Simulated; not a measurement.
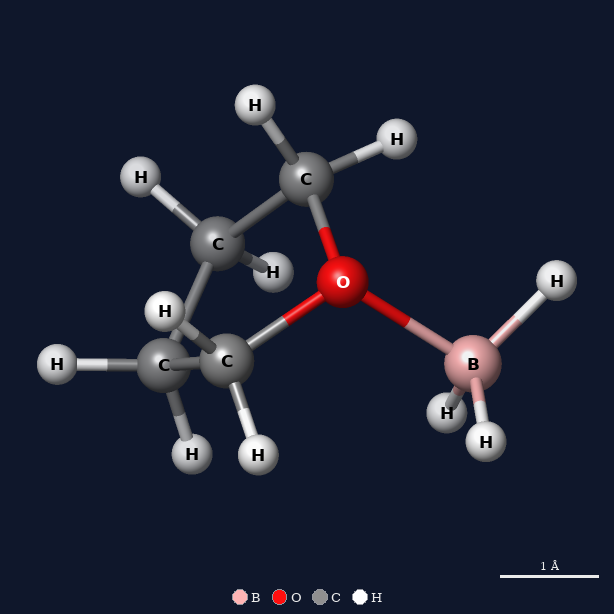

The picture shows the input geometry.

Input file:

```yaml
crystal:
  periodic: [false, false, false]
  atoms:
    - {symbol: B, position_ang: [-0.434747, -1.544110, 1.170763]}
    - {symbol: O, position_ang: [0.187203, -0.046650, 0.993050]}
    - {symbol: C, position_ang: [1.307297, 0.031648, 0.087792]}
    - {symbol: C, position_ang: [0.700322, 0.262967, -1.289268]}
    - {symbol: C, position_ang: [-0.682392, 0.877906, -0.997518]}
    - {symbol: C, position_ang: [-0.754543, 0.939350, 0.522521]}
    - {symbol: H, position_ang: [0.501226, -2.187402, 1.580880]}
    - {symbol: H, position_ang: [-0.813602, -1.870924, 0.063766]}
    - {symbol: H, position_ang: [-1.326689, -1.382155, 1.968430]}
    - {symbol: H, position_ang: [1.864187, -0.895057, 0.196464]}
    - {symbol: H, position_ang: [1.920165, 0.875572, 0.415585]}
    - {symbol: H, position_ang: [0.592598, -0.680437, -1.822287]}
    - {symbol: H, position_ang: [1.332631, 0.920038, -1.887151]}
    - {symbol: H, position_ang: [-0.797768, 1.871505, -1.431675]}
    - {symbol: H, position_ang: [-1.473173, 0.242097, -1.392656]}
    - {symbol: H, position_ang: [-0.422197, 1.905038, 0.912572]}
    - {symbol: H, position_ang: [-1.719718, 0.679913, 0.948930]}
basis:
  gaussian: {orbitals: "6-31G*"}
hamiltonian: {xc: {name: revPBE}, dispersion: d3bjatm}
md: {timestep: 0.5 fs, n_steps: 30, ensemble: nvt_nose_hoover, temperature: 1000, initial_velocities: maxwell_boltzmann, seed: 190}
```

Command:

```sh
dft run in.yaml --threads 4 --pin off --events-out ev --progress --plain --max-ram 11315MiB
```

Output (its end):

```
mean field -7046.65719621 eV, -258.9598755649 hartree, gradient 1.4e-5 eV, S^2 0.000000; 1 other end points of the search recorded, 0 dependent functions left out
the calculation of the forces begins
reference -7046.65723015 eV, -258.9598768122 hartree; 24, 24 occupied and 88, 88 virtual orbitals, 1436 factors
md step    30: t =    15.00 fs  T =   556.9 K  F+E_penalty+E_count = -7047.62957613 eV  E_kin = 1.079861 eV  conserved = -7046.56004638 eV  (50 SCF iters, 3 dispersion substeps)
Total energy: -7047.62961007 eV, -258.9956111151 hartree
Atom 0 at    -0.462397    -1.565452     1.117340 Å, force    -1.281804     0.620283     0.169641 eV/Å
Atom 1 at     0.247650    -0.040716     1.048673 Å, force    -0.693510     1.082072    -0.261869 eV/Å
Atom 2 at     1.367310     0.135314     0.079257 Å, force     0.740128    -3.392161     0.056367 eV/Å
Atom 3 at     0.662162     0.158391    -1.265456 Å, force     0.618758    -1.162683    -2.522418 eV/Å
Atom 4 at    -0.661319     0.954187    -1.006564 Å, force     0.117110     0.539742    -1.506258 eV/Å
Atom 5 at    -0.802562     0.901810     0.523988 Å, force    -2.076574     1.100776     1.439140 eV/Å
Atom 6 at     0.424612    -2.289089     1.358682 Å, force     0.903720    -0.657178     0.141728 eV/Å
Atom 7 at    -0.973561    -1.629509     0.017382 Å, force    -0.078881    -0.407016    -0.110191 eV/Å
Atom 8 at    -1.324600    -1.454824     2.017113 Å, force     0.539986     0.069714    -0.347152 eV/Å
Atom 9 at     2.033245    -0.865910     0.187849 Å, force    -1.211209     2.375934     0.031568 eV/Å
Atom 10 at     1.875131     1.038435     0.385037 Å, force     0.479458     0.520540     0.064558 eV/Å
Atom 11 at     0.402276    -0.925085    -1.555256 Å, force     0.058358     1.183285     0.793764 eV/Å
Atom 12 at     1.304783     0.407067    -2.229233 Å, force    -0.933910     0.437739     1.977027 eV/Å
Atom 13 at    -0.610427     2.054155    -1.444916 Å, force    -0.239027    -1.982752     0.878189 eV/Å
Atom 14 at    -1.474119     0.339135    -1.508351 Å, force     0.472506     1.032603     0.437187 eV/Å
Atom 15 at    -0.748788     1.935410     1.041325 Å, force     0.769138    -1.269741    -0.658606 eV/Å
Atom 16 at    -1.853094     0.552308     0.881579 Å, force     1.815753    -0.091157    -0.582674 eV/Å
Dipole moment:     0.279590     0.801452    -0.515734 e Å
```

The calculation finished and met its thresholds.

Time and hardware: the calculation behind this (17 atoms in its input) needed 51 s of wall time on 4 threads of Arm Neoverse V1. The host was shared, so the time is rough. The program was a development build.
